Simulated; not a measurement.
## Electronic structure of CH₁₀NOSi₂···H in real space

Input file:

```
crystal:
  periodic: [false, false, false]
  atoms:
    - {symbol: Si, position_ang: [-0.795354, 0.498065, 0.350103]}
    - {symbol: H, position_ang: [1.152656, 0.758785, -0.009086]}
    - {symbol: O, position_ang: [-0.960087, 1.087679, -1.165075]}
    - {symbol: Si, position_ang: [0.245187, 1.706035, -2.124734]}
    - {symbol: H, position_ang: [-0.458981, 1.325754, 1.529546]}
    - {symbol: H, position_ang: [-2.188887, 0.020390, 0.623972]}
    - {symbol: H, position_ang: [0.972131, -0.399608, 0.179215]}
    - {symbol: N, position_ang: [0.083728, -1.135972, 0.439245]}
    - {symbol: C, position_ang: [0.098717, -1.828657, 1.725581]}
    - {symbol: H, position_ang: [1.190062, 0.653466, -2.577255]}
    - {symbol: H, position_ang: [0.971701, 2.838572, -1.503408]}
    - {symbol: H, position_ang: [-0.481092, 2.213416, -3.320638]}
    - {symbol: H, position_ang: [-0.161635, -1.744507, -0.335509]}
    - {symbol: H, position_ang: [0.609284, -1.197944, 2.455505]}
    - {symbol: H, position_ang: [0.638587, -2.772850, 1.651251]}
    - {symbol: H, position_ang: [-0.916014, -2.022623, 2.081387]}
basis:
  gaussian: {orbitals: def2-TZVPP}
hamiltonian: {xc: pbe0, dispersion: d4}
output: {orbitals: {seedname: orbitals}}
```

Launched as:

```sh
dft run in.yaml --threads 8 --pin off --events-out ev --progress --plain --max-ram 19148MiB
```

A transition-state structure; geometry: PBE0-D4/def2-TZVP.

All numbers below come from an electronic-structure code, RKS PBE0-D4/def2-TZVPP.

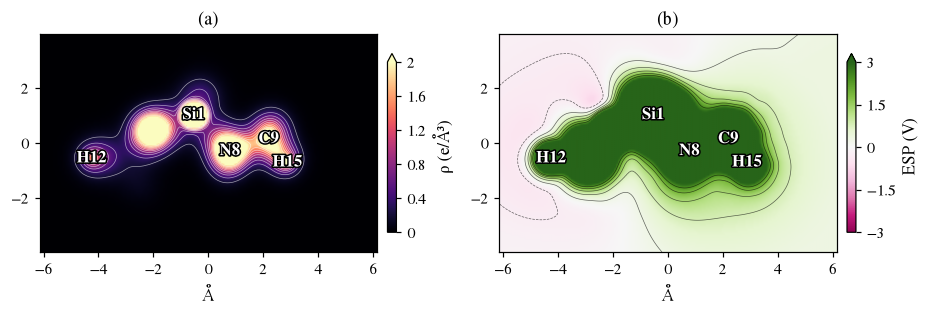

Figure 1. (a) electron density; (b) electrostatic potential on the plane of atoms N8, C9 and H15.

What does the map show?

The plane passes through Si, N, C and H nuclei. C–N (1.46 Å): ρ at the midpoint is about 1.9 e/Å³. Si–N (1.86 Å): the density is about 0.89 e/Å³ at the midpoint. C–H (1.09 Å): ρ is about 2 e/Å³ halfway. Outside the dense part of the complex the potential is most negative (−0.7 V) near O3, which lies off the plane.

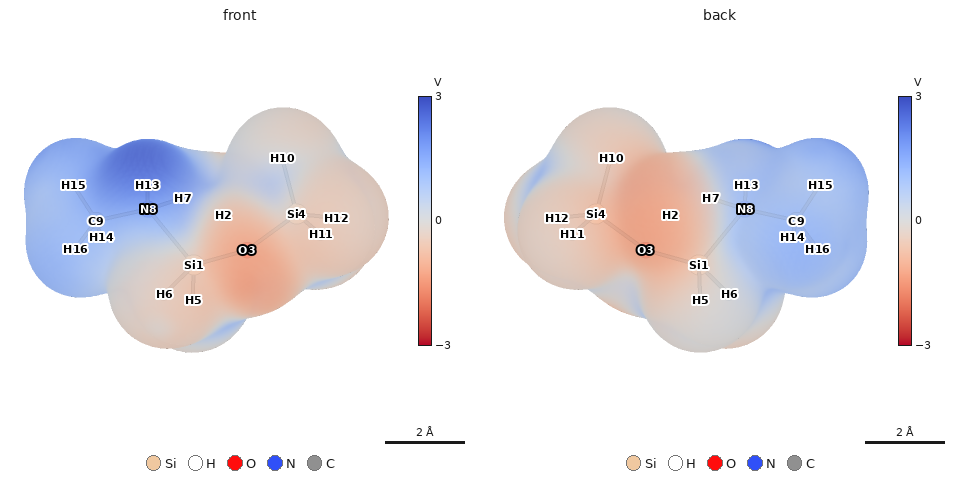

Figure 2. The molecular electrostatic potential painted on the density surface at 0.002 e/bohr³, seen from the front and from behind; red is negative and blue positive.

Where is the surface potential most negative and most positive?

The most negative region (about −1.3 V, or −30 kcal/mol for a unit charge) lies over H2 and O3, the most positive (about +2.5 V, or +58 kcal/mol for a unit charge) over H13.

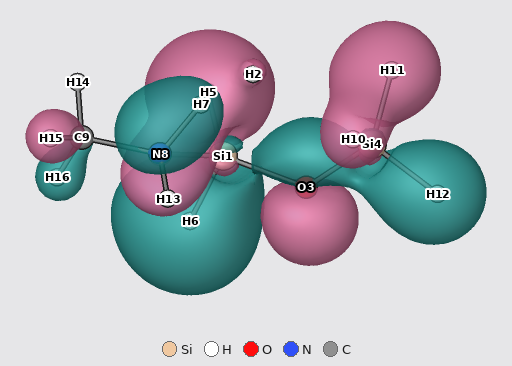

Figure 3. The HOMO−1 at ±0.06 Å⁻³ᐟ² (teal and pink are the two phases), seen from one side.

What is the character of this orbital?

It lies mainly on H6 (about 25 %), Si1 (about 20 %), O3 (about 15 %), H5 (about 10 %), Si4 (about 10 %) and N8 (about 10 %). Its energy is −8.46 eV.

Timing: the PBE0-D4/def2-TZVPP run behind this (16 atoms in its input) needed 8.6 s on 8 threads of Intel Xeon at 2.5 GHz. The host was shared, so the time is rough. The program was a development build.
